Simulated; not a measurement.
# The crystal structure of KBiO₃

KBiO₃, cubic, space group Pm3̄m (No. 221), a = 4.203 Å. Cell and atoms were relaxed with PBEsol.

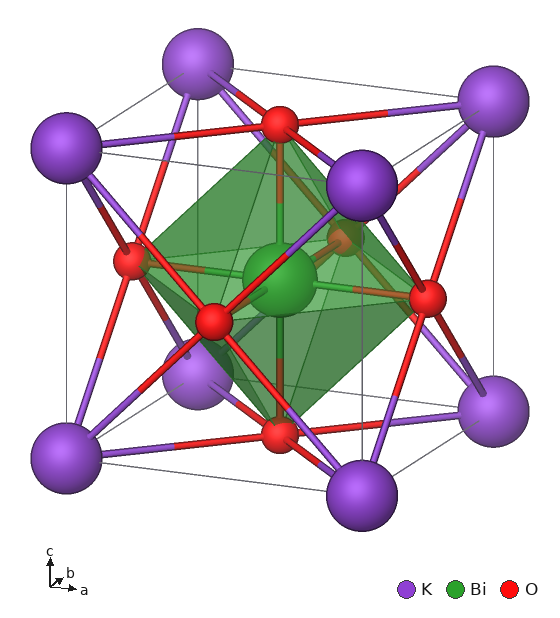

The Bi atoms sit inside the shaded polyhedra. Thin lines mark the conventional cell.

Around each K lie twelve O, at the corners of a regular cuboctahedron, 2.97 Å away. Around each Bi lie six O, at the corners of a regular octahedron, 2.10 Å away. The KO₁₂ cuboctahedra share faces and corners with one another. The BiO₆ octahedra share corners with one another. Each O is bound to two Bi and four K. Taken together, the bonds run through the whole crystal in three dimensions.

The conventional cell holds 1 formula unit in 74.3 Å³, which makes a density of 6.62 g/cm³. This arrangement was built for the calculation; it isn't taken from a measured crystal.

Run time: 6.3 s on 4 threads of Arm Neoverse V2, shared host (cell relaxation, PBEsol, KBiO3, 5 atoms, k-mesh 8×8×8, cutoff 420 eV).
